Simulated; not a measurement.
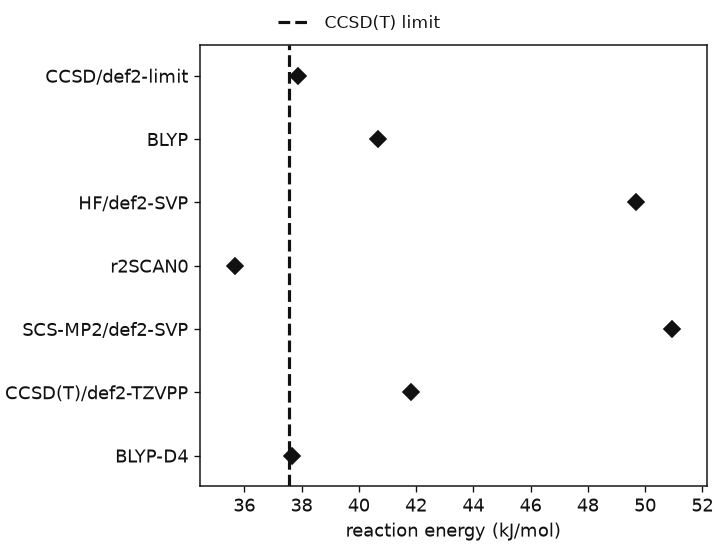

Electronic reaction energy of GaHSeCl₂ ([Cl][Ga]([Cl])[SeH]) + CH₅FOSi (CO[SiH2]F) → CH₅FOSeSi (CO[SiH](F)[SeH]) + GaHCl₂ ([Cl][GaH][Cl]) (SMILES in brackets) at several levels (functionals in def2-TZVPP unless a basis is named), isolated molecules at PBE0-D4 triple-zeta geometries, minima by their frequencies, no zero-point or thermal terms. The line is frozen-core CCSD(T) at the basis limit (MP2 extrapolated from triple and quadruple zeta, plus CCSD(T) less MP2 in a smaller set). No dispersion term is added to BLYP and r2SCAN0. The distance of HF/def2-SVP, SCS-MP2/def2-SVP and CCSD(T)/def2-TZVPP to the limit includes basis error. The limit lies 4.2 kJ/mol from CCSD(T)/def2-TZVPP, so the line itself is uncertain by a part of that.

Which level comes closest to the line (CCSD(T) limit), and which misses most?

Answer. Closest BLYP-D4 (37.7 kJ/mol), against 37.6 kJ/mol; farthest SCS-MP2/def2-SVP (50.9 kJ/mol).

Give the values.

Answer.
| level | kJ/mol | less CCSD(T) limit |
| --- | --- | --- |
| CCSD/def2-limit | 37.9 | 0.3 |
| BLYP | 40.7 | 3.1 |
| HF/def2-SVP | 49.7 | 12.1 |
| r2SCAN0 | 35.7 | −1.9 |
| SCS-MP2/def2-SVP | 50.9 | 13.3 |
| CCSD(T)/def2-TZVPP | 41.8 | 4.2 |
| BLYP-D4 | 37.7 | 0.1 |
| CCSD(T) limit | 37.6 | 0.0 |

Note: no scalar relativity up to krypton; outer-core shells are correlated without core-valence functions, which makes the correlated values less sure; one conformer of each flexible molecule.
